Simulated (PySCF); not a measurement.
CH₈Ge₂S₂: NMR shielding calculation

CH₈Ge₂S₂, computed with GIAO PBE0/aug-cc-pVDZ NMR shielding, non-relativistic, gas phase (PySCF 2.14.0).

The run did not end well. The geometry comes from this level: GFN2-xTB.

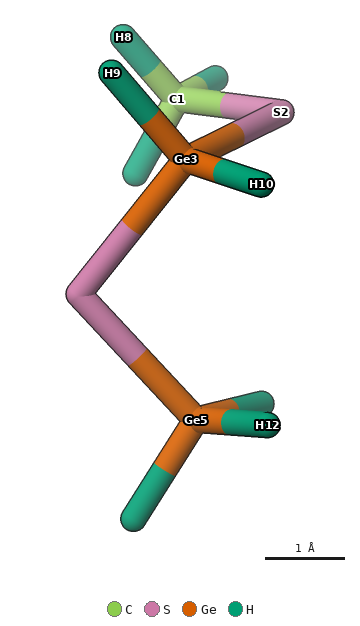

Fig. 1: The structure as given in the input (stick view, seen at an oblique angle; atoms are numbered from 1 in the order of the input). Sticks mark near contacts.

The input:
```
{"job": {"kind": "nmr", "xc": "PBE0", "basis": "aug-cc-pVDZ", "pop": true, "scf": {"diis": false, "max_cycle": 87}}, "charge": 0, "multiplicity": 1}
C     -2.253166    -0.696225    -0.828147
S     -1.519720     0.937618    -1.192301
Ge    -0.256884     1.170152     0.607723
S      1.053596    -0.595973     0.990880
Ge     2.434976    -0.398629    -0.715840
H     -1.467400    -1.439725    -0.717444
H     -2.880993    -0.942705    -1.677348
H     -2.853860    -0.638723     0.075160
H     -1.086563     1.279159     1.876441
H      0.550451     2.440900     0.429763
H      3.491534    -1.431138    -0.482570
H      3.042890     0.974707    -0.754937
H      1.740749    -0.658932    -2.022066
```

The first line tells a small driver script what to run in PySCF; the rest is the geometry in Å.

Launch command:
```bash
OMP_NUM_THREADS=1 python <driver script> task.json out
```

What the program printed:
```
final grid: 103752 points
cycle   1  E = -4992.4232693440  dE = -8.696e-01  |g| = 3.796e-01  |ddm| = 7.090e+00
cycle   2  E = -4992.4087675480  dE =  1.450e-02  |g| = 4.258e-01  |ddm| = 2.124e+00
cycle   3  E = -4992.3763027428  dE =  3.246e-02  |g| = 5.279e-01  |ddm| = 2.331e+00
cycle   4  E = -4992.2908851960  dE =  8.542e-02  |g| = 7.251e-01  |ddm| = 2.971e+00
cycle   5  E = -4992.1699197235  dE =  1.210e-01  |g| = 9.468e-01  |ddm| = 3.845e+00
cycle   6  E = -4991.7474644216  dE =  4.225e-01  |g| = 1.448e+00  |ddm| = 5.389e+00
cycle   7  E = -4991.2235287255  dE =  5.239e-01  |g| = 1.928e+00  |ddm| = 7.305e+00
cycle   8  E = -4987.1335598779  dE =  4.090e+00  |g| = 3.585e+00  |ddm| = 1.286e+01
cycle   9  E = -4893.3669923082  dE =  9.377e+01  |g| = 1.966e+01  |ddm| = 3.141e+01
cycle  10  E = -4756.4313015978  dE =  1.369e+02  |g| = 1.306e+01  |ddm| = 3.262e+02
[... 67 cycles left out ...]
cycle  78  E = -4352.4222525379  dE = -8.335e+01  |g| = 1.348e+01  |ddm| = 9.688e+02
cycle  79  E = -4269.0683200248  dE =  8.335e+01  |g| = 1.187e+01  |ddm| = 9.688e+02
cycle  80  E = -4352.4222525379  dE = -8.335e+01  |g| = 1.348e+01  |ddm| = 9.688e+02
cycle  81  E = -4269.0683200247  dE =  8.335e+01  |g| = 1.187e+01  |ddm| = 9.688e+02
cycle  82  E = -4352.4222525379  dE = -8.335e+01  |g| = 1.348e+01  |ddm| = 9.688e+02
cycle  83  E = -4269.0683200248  dE =  8.335e+01  |g| = 1.187e+01  |ddm| = 9.688e+02
cycle  84  E = -4352.4222525379  dE = -8.335e+01  |g| = 1.348e+01  |ddm| = 9.688e+02
cycle  85  E = -4269.0683200247  dE =  8.335e+01  |g| = 1.187e+01  |ddm| = 9.688e+02
cycle  86  E = -4352.4222525379  dE = -8.335e+01  |g| = 1.348e+01  |ddm| = 9.688e+02
cycle  87  E = -4269.0683200247  dE =  8.335e+01  |g| = 1.187e+01  |ddm| = 9.688e+02
SCF not converged, last energy = -4269.0683200247
```

What the run reported:

| quantity | value |
| --- | --- |
| outcome | not converged |
| total energy | −4269.068320 hartree |
| HOMO | −119.23 eV |
| LUMO | −115.62 eV |
| dipole moment | 807.59 D |
| hardware | 1 CPU thread, shared host |
| wall time | 5.1 min |
| peak memory | 0.82 GiB |

What went wrong:

Some settings of this run were drawn to be unusual or wrong. The run did not converge. At least one of its steps failed, so the values that rest on that step are not results. Spin–orbit coupling is left out, which matters for the heavy atoms.

Hardware used: one thread of Arm Neoverse N1. The machine was shared with other jobs.
